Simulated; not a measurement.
# Geometry relaxation of BSiH4SCl (part 1 of 2)

The run: geometry relaxation of BSiH4SCl. Method and program: RKS CAM-B3LYP-D4/6-31G*.

It belongs to a series of runs on one base structure; here: end point A relaxed. Figures and captions count atoms from 1; the log counts them from 0 in places.

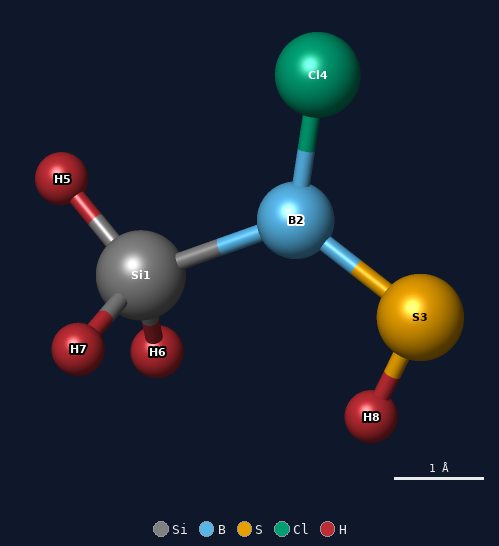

Figure 1. The input geometry (ball-and-stick view, seen at a tilt; atoms are numbered from 1 in the order of the input).

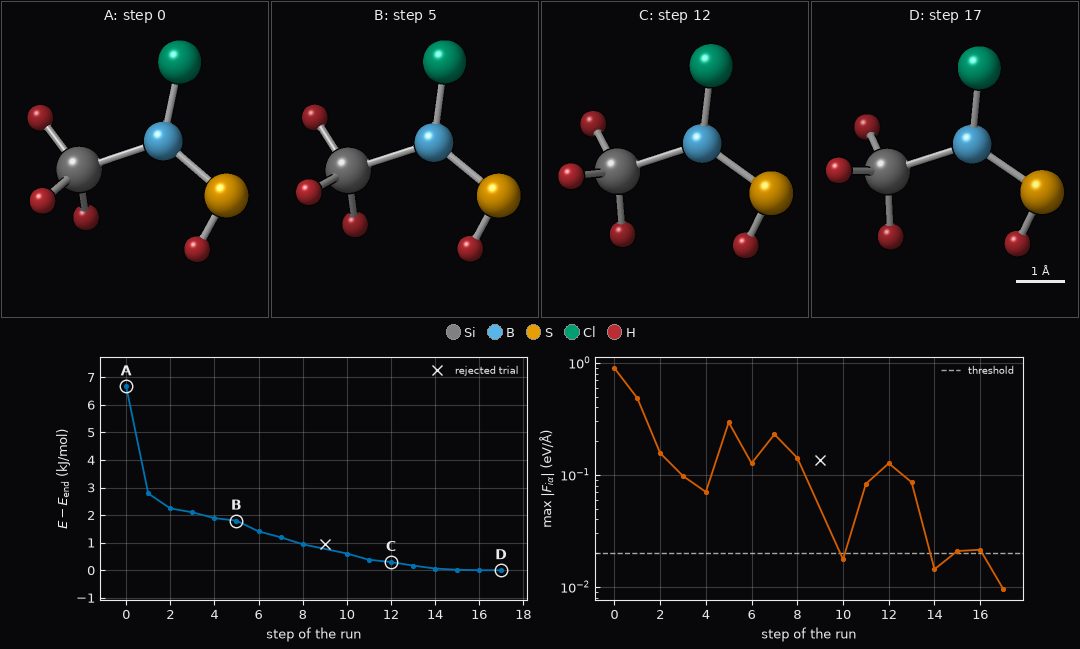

Figure 2. Frames of the relaxation (ball-and-stick view, seen at a tilt) above the curves, on which the letters mark them (the first geometry is step 0 here and step 1 in the log).

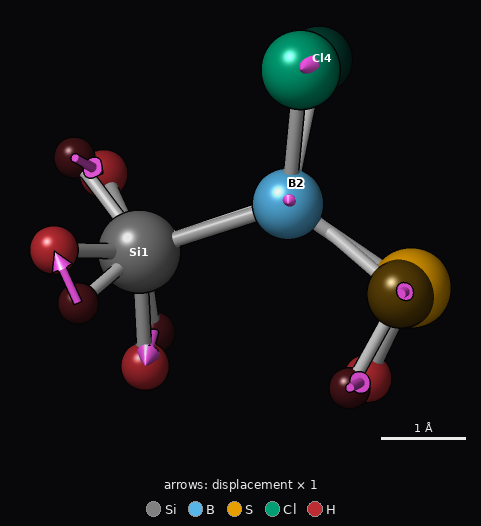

Figure 3. Start (faint) and end (solid) with the displacements as pink arrows, at true length (ball-and-stick view, seen at a tilt). The two geometries are laid on each other by the best rigid fit. Over 17 geometry steps the energy falls by 6.66 kJ/mol. Largest force component: 0.9 eV/Å at the start, 0.0096 eV/Å at the end. The line search rejected the trial step at point 9 (counted from 0) and went back. The largest move after the best rigid fit is that of H7, 0.71 Å. By element the largest moves are H 0.71 Å, Cl 0.60 Å, S 0.30 Å, B 0.13 Å, Si 0.07 Å. Among the contacts that change: B2–Cl4 1.725 → 1.765 Å, Si1–B2 1.986 → 2.019 Å, Si1–H5 1.461 → 1.485 Å, Si1–H6 1.471 → 1.488 Å. Among the angles that change: B2–Si1–H5 113.5° → 109.9°, H6–Si1–H7 105.1° → 108.7°, Si1–B2–Cl4 121.5° → 118.9°. (Atoms are counted from 1 in the order of the input.)

The input and output of the run follow.

### The input
```yaml
crystal:
  periodic: [false, false, false]
  atoms:
    - { symbol: Si, position_ang: [-0.06203, 1.05829, -0.10082] }
    - { symbol: B, position_ang: [0.01164, -0.88496, -0.50563] }
    - { symbol: S, position_ang: [0.15746, -2.13683, 0.77372] }
    - { symbol: Cl, position_ang: [-0.04849, -1.47145, -2.12668] }
    - { symbol: H, position_ang: [-0.49372, 1.87399, -1.23358] }
    - { symbol: H, position_ang: [-0.97341, 1.33299, 1.02054] }
    - { symbol: H, position_ang: [1.24679, 1.55934, 0.33809] }
    - { symbol: H, position_ang: [0.16175, -1.33136, 1.83436] }
basis:
  gaussian: { orbitals: "6-31G*" }
hamiltonian:
  xc: cam_b3lyp
  dispersion: d4
relax:
  f_tol: 0.02
  max_steps: 50
```

Command:
```bash
dft run input.yaml --threads 2 --pin off --max-ram 3072MiB --backend cpu --events-out ev --progress --plain --runs-dir out
```

### What the program printed
```
The last accepted step is kept in [file] (removed where the run ends without a failure and the disk answers)
Engine: dft, x86_64-unknown-linux-gnu
Functional definition: CAM-B3LYP
  parameter alpha = 0.19
  parameter beta = 0.46
  parameter omega = 0.33/bohr
  parameter ac = 0.81
  exchange = (1 - alpha - beta)*b88_x + beta*b88_x_sr(omega) + alpha*exact_x + beta*exact_x_lr(omega)
  correlation = (1 - ac)*vwn5_c + ac*lyp_c
843 factors; integrals over basis functions are off by at most 5.8e-4 eV
282 factors; integrals over basis functions are off by at most 1.5e-6 eV
mean field evaluation 1: about -31976.6022 eV, gradient 1.2e1 eV
mean field evaluation 2: about -31976.9871 eV, gradient 7.3e0 eV
mean field evaluation 4: about -31977.1237 eV, gradient 7.3e-1 eV
mean field evaluation 8: about -31977.1406 eV, gradient 8.0e-3 eV
mean field -31977.14063621 eV, -1175.1382434963 hartree, gradient 2.1e-5 eV, S^2 0.000000; 0 other end points of the search recorded, 0 dependent functions left out
the calculation of the forces begins
reference -31977.14075888 eV, -1175.1382480043 hartree; 28, 28 occupied and 52, 52 virtual orbitals, 843 factors
relax step   1: F+E_penalty+E_count = -31977.33272800 eV  Δ(F+E_penalty+E_count) = +0.000e0 eV  max|allowed force component| = 8.966e-1 eV/Å  Δτ_max = 0.0000 Å  (25 SCF iters, accepted)
these checks for a lower state are left out or cut short: starts, cluster_reference, orbital_swaps, neighbouring_geometries, increment
843 factors; integrals over basis functions are off by at most 6.2e-4 eV
282 factors; integrals over basis functions are off by at most 1.5e-6 eV
mean field evaluation 16: about -31977.1662 eV, gradient 1.0e-2 eV
mean field -31977.18132352 eV, -1175.1397387275 hartree, gradient 9.3e-6 eV, S^2 0.000000; 0 other end points of the search recorded, 0 dependent functions left out
[... from here on the field's lines of each further geometry are left out, up to the last ...]
relax step   2: F+E_penalty+E_count = -31977.37291914 eV  Δ(F+E_penalty+E_count) = -4.019e-2 eV  max|allowed force component| = 4.846e-1 eV/Å  Δτ_max = 0.0441 Å  (30 SCF iters, accepted)
relax step   3: F+E_penalty+E_count = -31977.37854218 eV  Δ(F+E_penalty+E_count) = -5.623e-3 eV  max|allowed force component| = 1.566e-1 eV/Å  Δτ_max = 0.0301 Å  (30 SCF iters, accepted)
relax step   4: F+E_penalty+E_count = -31977.38002159 eV  Δ(F+E_penalty+E_count) = -1.479e-3 eV  max|allowed force component| = 9.770e-2 eV/Å  Δτ_max = 0.0393 Å  (30 SCF iters, accepted)
relax step   5: F+E_penalty+E_count = -31977.38218411 eV  Δ(F+E_penalty+E_count) = -2.163e-3 eV  max|allowed force component| = 7.041e-2 eV/Å  Δτ_max = 0.0516 Å  (30 SCF iters, accepted)
relax step   6: F+E_penalty+E_count = -31977.38315017 eV  Δ(F+E_penalty+E_count) = -9.661e-4 eV  max|allowed force component| = 2.946e-1 eV/Å  Δτ_max = 0.1184 Å  (28 SCF iters, accepted)
relax step   7: F+E_penalty+E_count = -31977.38716478 eV  Δ(F+E_penalty+E_count) = -4.015e-3 eV  max|allowed force component| = 1.268e-1 eV/Å  Δτ_max = 0.0339 Å  (30 SCF iters, accepted)
relax step   8: F+E_penalty+E_count = -31977.38938650 eV  Δ(F+E_penalty+E_count) = -2.222e-3 eV  max|allowed force component| = 2.301e-1 eV/Å  Δτ_max = 0.1432 Å  (29 SCF iters, accepted)
relax step   9: F+E_penalty+E_count = -31977.39201109 eV  Δ(F+E_penalty+E_count) = -2.625e-3 eV  max|allowed force component| = 1.416e-1 eV/Å  Δτ_max = 0.0189 Å  (31 SCF iters, accepted)
relax step  10: F+E_penalty+E_count = -31977.39191845 eV  Δ(F+E_penalty+E_count) = +9.264e-5 eV  max|allowed force component| = 1.358e-1 eV/Å  Δτ_max = 0.0820 Å  (29 SCF iters, rejected (line search))
relax step  11: F+E_penalty+E_count = -31977.39548713 eV  Δ(F+E_penalty+E_count) = -3.476e-3 eV  max|allowed force component| = 1.761e-2 eV/Å  Δτ_max = 0.0393 Å  (30 SCF iters, accepted)
relax step  12: F+E_penalty+E_count = -31977.39781742 eV  Δ(F+E_penalty+E_count) = -2.330e-3 eV  max|allowed force component| = 8.312e-2 eV/Å  Δτ_max = 0.0863 Å  (29 SCF iters, accepted)
relax step  13: F+E_penalty+E_count = -31977.39870561 eV  Δ(F+E_penalty+E_count) = -8.882e-4 eV  max|allowed force component| = 1.267e-1 eV/Å  Δτ_max = 0.0951 Å  (30 SCF iters, accepted)
relax step  14: F+E_penalty+E_count = -31977.40001337 eV  Δ(F+E_penalty+E_count) = -1.308e-3 eV  max|allowed force component| = 8.590e-2 eV/Å  Δτ_max = 0.0156 Å  (25 SCF iters, accepted)
relax step  15: F+E_penalty+E_count = -31977.40113781 eV  Δ(F+E_penalty+E_count) = -1.124e-3 eV  max|allowed force component| = 1.437e-2 eV/Å  Δτ_max = 0.0301 Å  (30 SCF iters, accepted)
relax step  16: F+E_penalty+E_count = -31977.40158911 eV  Δ(F+E_penalty+E_count) = -4.513e-4 eV  max|allowed force component| = 2.091e-2 eV/Å  Δτ_max = 0.0483 Å  (29 SCF iters, accepted)
relax step  17: F+E_penalty+E_count = -31977.40174787 eV  Δ(F+E_penalty+E_count) = -1.588e-4 eV  max|allowed force component| = 2.147e-2 eV/Å  Δτ_max = 0.0407 Å  (30 SCF iters, accepted)
the calculation of the forces begins
reference -31977.21114765 eV, -1175.1408347438 hartree; 28, 28 occupied and 52, 52 virtual orbitals, 843 factors
relax step  18: F+E_penalty+E_count = -31977.40179822 eV  Δ(F+E_penalty+E_count) = -5.034e-5 eV  max|allowed force component| = 9.643e-3 eV/Å  Δτ_max = 0.0043 Å  (24 SCF iters, accepted)
843 factors; integrals over basis functions are off by at most 6.7e-4 eV
282 factors; integrals over basis functions are off by at most 1.5e-6 eV
mean field -31977.21102296 eV, -1175.1408301618 hartree, gradient 1.1e-5 eV, S^2 0.000000; 1 other end points of the search recorded, 0 dependent functions left out
the calculation of the forces begins
reference -31977.21114765 eV, -1175.1408347438 hartree; 28, 28 occupied and 52, 52 virtual orbitals, 843 factors
Total energy: -31977.40192290 eV, -1175.1478456051 hartree
Atom 0 at    -0.008207     1.089815    -0.069323 Å, force    -0.003604     0.007242    -0.000327 eV/Å
Atom 1 at     0.137284    -0.886424    -0.454847 Å, force     0.002196     0.007082     0.001143 eV/Å
Atom 2 at    -0.138257    -2.184344     0.745736 Å, force    -0.000019    -0.002628    -0.005307 eV/Å
Atom 3 at     0.567827    -1.407352    -2.085521 Å, force     0.000788    -0.003901    -0.001588 eV/Å
Atom 4 at    -1.034315     1.702753    -0.951264 Å, force     0.008054    -0.003543     0.007074 eV/Å
Atom 5 at    -0.390542     1.331629     1.347746 Å, force     0.002907    -0.001766    -0.007426 eV/Å
Atom 6 at     1.294687     1.753517    -0.331122 Å, force    -0.009643    -0.005689     0.001736 eV/Å
Atom 7 at    -0.428487    -1.399584     1.798595 Å, force    -0.000679     0.003203     0.004695 eV/Å
Dipole moment:    -0.081649     0.138239     0.305046 e Å
```

### Trajectory as extended XYZ (Å, eV, eV/Å), 18 frames, from step=1 to step=18
```
8
Properties=species:S:1:pos:R:3:forces:R:3 step=1 energy=-31977.33273
Si   -0.0620    1.0583   -0.1008   -0.0517   0.3614   0.1907
B     0.0116   -0.8850   -0.5056    0.0564  -0.2401   0.7651
S     0.1575   -2.1368    0.7737    0.0046  -0.2224  -0.2709
Cl   -0.0485   -1.4714   -2.1267   -0.0257  -0.2752  -0.8966
H    -0.4937    1.8740   -1.2336   -0.1302   0.1664  -0.4046
H    -0.9734    1.3330    1.0205   -0.2501  -0.0458   0.2556
H     1.2468    1.5593    0.3381    0.4016   0.0198   0.0554
H     0.1618   -1.3314    1.8344   -0.0047   0.2358   0.3053
8
Properties=species:S:1:pos:R:3:forces:R:3 step=2 energy=-31977.37292
Si   -0.0668    1.0807   -0.0896   -0.0202   0.0501   0.0200
B     0.0062   -0.8855   -0.5010    0.0596  -0.0116   0.4846
S     0.1666   -2.1359    0.7783   -0.0171  -0.0909  -0.1423
Cl   -0.0398   -1.4627   -2.1433   -0.0129  -0.1654  -0.4682
H    -0.5047    1.8722   -1.2586   -0.0314   0.0607  -0.0562
H    -0.9954    1.3172    1.0442   -0.0143   0.0360   0.0452
H     1.2832    1.5386    0.3245    0.0397   0.0255   0.0175
H     0.1505   -1.3247    1.8455   -0.0034   0.0956   0.0993
8
Properties=species:S:1:pos:R:3:forces:R:3 step=3 energy=-31977.37854
Si   -0.0690    1.0859   -0.0885    0.0672  -0.0060  -0.0180
B     0.0280   -0.8937   -0.4976   -0.1336   0.0054   0.1566
S     0.1404   -2.1505    0.7800    0.0462   0.0571  -0.0587
Cl   -0.0321   -1.4760   -2.1565    0.0359  -0.0208  -0.0725
H    -0.5174    1.8809   -1.2582    0.0018  -0.0240   0.0178
H    -0.9907    1.3308    1.0537    0.0164  -0.0190  -0.0152
H     1.2836    1.5519    0.3208   -0.0166   0.0187  -0.0063
H     0.1573   -1.3292    1.8462   -0.0173  -0.0115  -0.0037
```

The CAM-B3LYP-D4/6-31G* relaxation behind this (8 atoms in its input) took 35 s (wall time) on 2 threads of AMD EPYC 7R13 (Zen 3), with a peak memory of 0.21 GiB. The host was shared, so the time is rough. The program was a development build.
